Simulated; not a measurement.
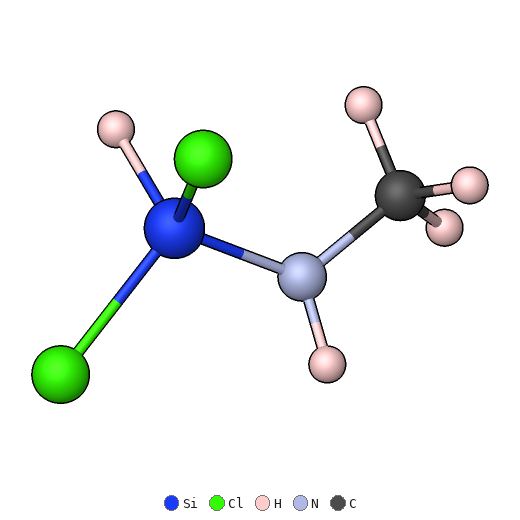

Sticks follow a distance rule. Harmonic vibrations computed with RKS PBE0-D4/def2-TZVP at a stationary point of the same level.

How many imaginary frequencies does it have?

Answer. A minimum: no imaginary frequency, and the lowest mode lies at 61 cm⁻¹.

List the wavenumbers.

Answer. 24 modes: 61, 115, 151, 180, 286, 308, 435, 526, 581, 781, 830, 852, 1104, 1143, 1151, 1405, 1462, 1485, 1516, 2276, 3026, 3090, 3116, 3629 cm⁻¹.

Run time: the PBE0-D4/def2-TZVP vibrational analysis behind this (10 atoms in its input) took 40 s on 8 threads of AMD EPYC 9R45. The host was shared, and the program was a development build.
